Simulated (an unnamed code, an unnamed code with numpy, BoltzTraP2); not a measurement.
# NaCuI2 (invented, CuAu-ordered zincblende type): Seebeck coefficient, 600 K against p-type doping, fitted and tested on a withheld row

System: NaCuI2 (invented, CuAu-ordered zincblende type), 1 Na, 1 Cu and 2 I in the cell, space group P-4m2. Cell as run: a = 4.386, b = 4.386, c = 6.961 Å, angles 90.0, 90.0, 90.0°, 4 atoms. From the study “NaCuI2 (invented, CuAu-ordered zincblende type): band edges, effective masses and transport”.

Method: DFT PBEsol, scalar-relativistic, plane waves, PAW (unnamed code). Settings shared by all rows: cutoff 420 eV. Semilocal functionals usually give gaps that are too small, and light masses that are too light along with them. Spin–orbit coupling is left out, which can shift and split bands of the heavier elements. The structure was built on a prototype and is not known to exist; its stability against other structures was not tested.

Boltzmann transport in rigid bands with a constant relaxation time, without phonon drag. Mean of the diagonal.

Computed values, one withheld:

```tsv
p-type doping (cm⁻³)	Seebeck coefficient, 600 K (μV/K)
1.000e17	967.1
1.000e18	768.7
3.000e18	674.1
1.000e19	?
3.000e19	476.0
1.000e20	373.3
3.000e20	281.3
1.000e21	185.3
```

Choose a law, fit it, and give the withheld Seebeck coefficient, 600 K (p-type doping = 1.000e19 cm⁻³).

**Law.** For a non-degenerate semiconductor the Seebeck coefficient moves by (k/e) ln 10 = 198 μV/K for each decade of carriers, a straight line in log10 n. Only rows with |S| over 200 μV/K (a picked bound, near the onset of degeneracy) and past any maximum of |S| are used. In symbols, S = c0 + c1 log10 n, with Seebeck coefficient, 600 K in μV/K.

**Fit.** Least squares on 6 rows: the means are 18.9052 for log10 n and 590.083 for the value; the sums about the means are Sxx = 8.62863 and Sxy = -1703.86. So c1 = Sxy/Sxx = -197.467 and c0 = 590.083 − c1 × 18.9052 = 4323.22.

```tsv
p-type doping (cm⁻³)	log10 n	computed	fit	computed − fit
1.000e17	17	967.1	966.28	0.82
1.000e18	18	768.7	768.81	-0.11
3.000e18	18.477	674.1	674.62	-0.52
3.000e19	19.477	476.0	477.16	-1.16
1.000e20	20	373.3	373.88	-0.58
3.000e20	20.477	281.3	279.69	1.61
```

The slope is -197 μV/K a decade, 100 % of the non-degenerate 198.

**Prediction.** At p-type doping = 1.000e19 cm⁻³, log10 n = 19, so the law predicts 571.35 μV/K. The computed value is 570.4 μV/K, 0.95 below the prediction (0.2 % of it). The row lies between fitted rows, so this is an interpolation. The miss is about equal to the rms residual of the fit, 0.93.

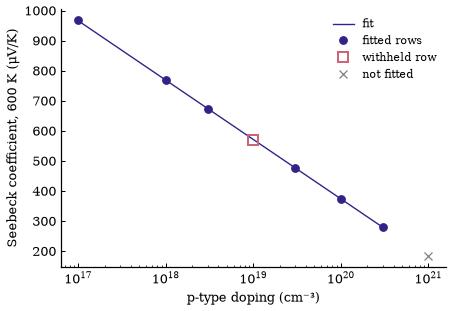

The rows, the fitted law and the withheld row.

Measured cost of this study's runs, whether or not they are used above (unnamed code, PBEsol, NaCuI2, 4 atoms, cutoff 420 eV), all on 2 threads of Arm Neoverse V2, shared host:

| run | k-mesh | dense mesh | runs | wall time |
| --- | --- | --- | --- | --- |
| SCF | 4×4×4 | – | 1 | 3.8 s |
| cell relaxation | 4×4×4 | – | 1 | 33 s |
| cell relaxation | 6×6×4 | – | 2 | 20 to 35 s each |
| SCF | 6×6×4 | – | 1 | 5.6 s |
| SCF, dense-mesh levels and bands, from a saved state | 6×6×4 | 14×14×8 | 1 | 46 s |
| SCF and states at listed k-points, from a saved state | 6×6×4 | – | 1 | 37 s |

[Launcher and loader lines and one remark on files are left out of these logs.]

[Logs are printed without paths, hosts, clocks, repeated set-up lines and the standing remarks that a program may print on its own settings, such as how far it seeks lower states.]

[Hosts, paths, dates, database ids (printed as entryN), source tags and the programs' standing remarks are cut or masked in the printed files.]
